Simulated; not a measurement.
## Pd(111) + 2 layers Ag(111) / 4.0 Å vacuum / Pd(111): current against voltage

How does Pd(111) + 2 layers Ag(111) / 4.0 Å vacuum / Pd(111) conduct as the bias rises, and where does the voltage fall?

Main program and level: unnamed code; plane-wave DFT, PBE, PAW files; density and current solved under bias between two reservoirs (Landauer), atoms on ideal sites; PAW set soft_1.

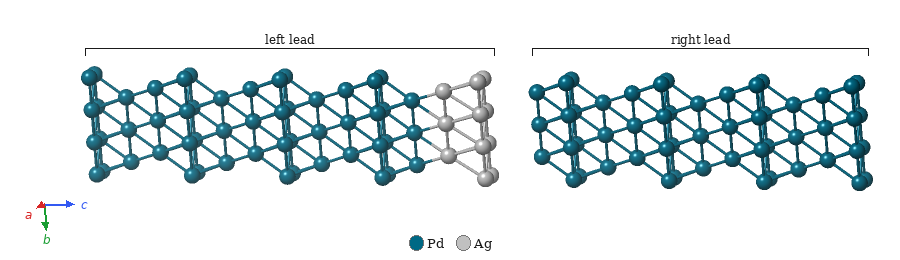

Start, viewed from the side, with the c axis across the page; palladium blue, silver light grey. 1×3×1 cells are drawn. Some periodic images of atoms are drawn too.

The cell holds 24 atoms: 22 Pd and 2 Ag. Its edges and angles: a = 2.751 Å, b = 2.751 Å, c = 67.944 Å, α = 90.0°, β = 90.0°, γ = 120.0°. It derives from Pd and Ag. Regions: left lead, 13 atoms (11 Pd and 2 Ag); right lead, 11 atoms (11 Pd). Vacuum lies along c.

```json
{
 "conductance at 0 V": "3.3e14 S/m²",
 "current density at -1 V": "-3.07e14 A/m²",
 "current density at -0.5 V": "-1.52e14 A/m²",
 "current density at 0.5 V": "1.30e14 A/m²",
 "current density at 1 V": "2.51e14 A/m²",
 "voltage drop at 1 V": "0.930 V"
}
```

The junction passes 2.5e14 A/m² at 1 V and has a conductance of 3.3e14 S/m² at 0 V. With 0.28 G0 per surface cell the junction lies between tunnelling and contact. 93.0 % of the bias falls between the cuts in the two leads at 1 V, the rest at the reservoirs. From 0.5 to 1 V in size, I/V changes by a factor of 0.97 on the positive branch (near linear) and 1.0 on the negative one (near linear). The conductance at 0 V is 1.3 times I/V at 0.5 V: the 0 V transmission averaged over ±0.25 eV is 0.26; the step from there to 0.22 is the change of the transmission under bias. At ±1 V the current is 1.2 times larger when the upper lead has the higher Fermi level, and the half mesh gives the same sense (1.2). On every other k-point the current differs by up to 8.3 % (at 0.5 V), a sign, though no proof, that the mesh serves. Ag(111) is compressed by 4.8 % in plane to fit Pd(111), at its own atomic volume.

**Question.** Which input and command would start the first run of this session?

One input that does so (others would too):

File input.yaml:

```yaml
crystal:
  lattice:
    - [2.7505039575, 0.0, 0.0]
    - [-1.3752519787, 2.3820063004, 0.0]
    - [0.0, 0.0, 67.9435551365]
  atoms:
    - { symbol: Pd, position: [0.0, 0.0, 0.103026696] }
    - { symbol: Pd, position: [0.3333333333, 0.6666666667, 0.1360802663] }
    - { symbol: Pd, position: [0.6666666667, 0.3333333333, 0.1691338366] }
    - { symbol: Pd, position: [0.0, 0.0, 0.2021874069] }
    - { symbol: Pd, position: [0.3333333333, 0.6666666667, 0.2352409773] }
    - { symbol: Pd, position: [0.6666666667, 0.3333333333, 0.2682945476] }
    - { symbol: Pd, position: [0.0, 0.0, 0.3013481179] }
    - { symbol: Pd, position: [0.3333333333, 0.6666666667, 0.3344016882] }
    - { symbol: Pd, position: [0.6666666667, 0.3333333333, 0.3674552585] }
    - { symbol: Pd, position: [0.0, 0.0, 0.4005088288] }
    - { symbol: Pd, position: [0.3333333333, 0.6666666667, 0.4335623991] }
    - { symbol: Ag, position: [0.6666666667, 0.3333333333, 0.4692478572] }
    - { symbol: Ag, position: [0.0, 0.0, 0.5075652031] }
    - { symbol: Pd, position: [0.6666666667, 0.3333333333, 0.5664376009] }
    - { symbol: Pd, position: [0.0, 0.0, 0.5994911712] }
    - { symbol: Pd, position: [0.3333333333, 0.6666666667, 0.6325447415] }
    - { symbol: Pd, position: [0.6666666667, 0.3333333333, 0.6655983118] }
    - { symbol: Pd, position: [0.0, 0.0, 0.6986518821] }
    - { symbol: Pd, position: [0.3333333333, 0.6666666667, 0.7317054524] }
    - { symbol: Pd, position: [0.6666666667, 0.3333333333, 0.7647590227] }
    - { symbol: Pd, position: [0.0, 0.0, 0.7978125931] }
    - { symbol: Pd, position: [0.3333333333, 0.6666666667, 0.8308661634] }
    - { symbol: Pd, position: [0.6666666667, 0.3333333333, 0.8639197337] }
    - { symbol: Pd, position: [0.0, 0.0, 0.896973304] }
kpoints:
  mp_grid: { grid: [8, 8, 1] }
hamiltonian:
  xc: pbe
  pseudopotentials: { kind: paw, paw: { folder: soft_1 } }
scf:
  occupations: { method: fermi_dirac, width: 0.1 }
  max_iter: 80
output:
  current_voltage:
    leads: [[4, 5], [17, 18]]
    bias: [0.5, -0.5, 1.0, -1.0]
    kmesh: [18, 18]
    de: 0.036
    electrode_ends: [12, 13]
  write_potential: true
  write_density: true
  volumetric_format: npy
  elf: true
```

Run with:

```
dft run input.yaml --threads 4 --pin off --max-ram 15360MiB --backend cpu --events-out ev --progress --plain --runs-dir out
```

Measured cost of a run of the study that this comes from (SCF and current under bias, PBE, AgPd11, 24 atoms, k-mesh 8×8×1, cutoff 420 eV): 21 min on 4 threads of Arm Neoverse V1, shared host.

[Logs are printed without paths, hosts, clocks, repeated set-up lines and the standing remarks that a program may print on its own settings, such as how far it seeks lower states.]

[Hosts, paths, dates, database ids (printed as entryN), source tags and the programs' standing remarks are cut or masked in the printed files.]
